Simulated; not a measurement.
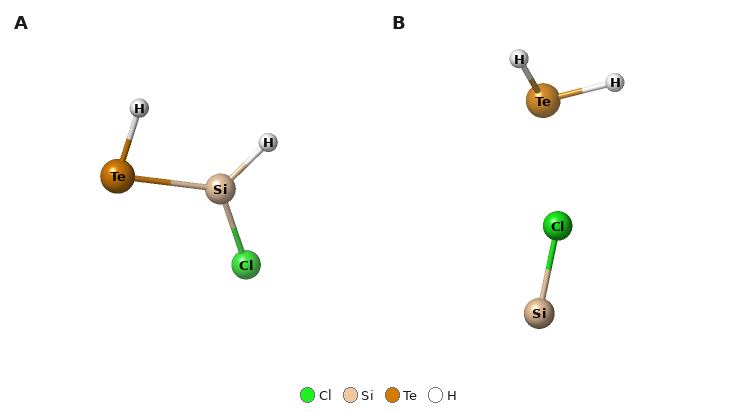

2 stationary structures of one formula. The species has charge +1 and is a spin singlet. Geometries: PBE0-D4/def2-TZVP. Electronic energies: PBE0-D4/def2-TZVP, without zero-point energy. No frequency run is at hand to confirm each as a minimum.

Which structure is the most stable?

Answer. A is lowest (Cs); B lies 196.2 kJ/mol above it.

Give E(B) − E(A) in kJ/mol at these levels too: RHF-CCSD(T) (frozen core)/def2-TZVPP; PBE0-D4/def2-TZVPP; B3LYP-D4/def2-TZVPP; ωB97M-V/def2-TZVPP; PBE-D4/def2-TZVPP; r2SCAN-D4/def2-TZVPP; PBE0-D4/def2-TZVP.

| level | E(B) − E(A) (kJ/mol) |
| --- | --- |
| RHF-CCSD(T) (frozen core)/def2-TZVPP | +184.0 |
| PBE0-D4/def2-TZVPP | +195.9 |
| B3LYP-D4/def2-TZVPP | +169.8 |
| ωB97M-V/def2-TZVPP | +170.0 |
| PBE-D4/def2-TZVPP | +173.4 |
| r2SCAN-D4/def2-TZVPP | +195.6 |
| PBE0-D4/def2-TZVP | +196.2 |

Time and hardware: 14 timed runs behind this (inputs of 5 atoms) took 1.8 to 80 s of wall time each (median 4.5 s), on 2 threads of Arm Neoverse V1. The hosts were shared, so the times are rough. The program was a development build.
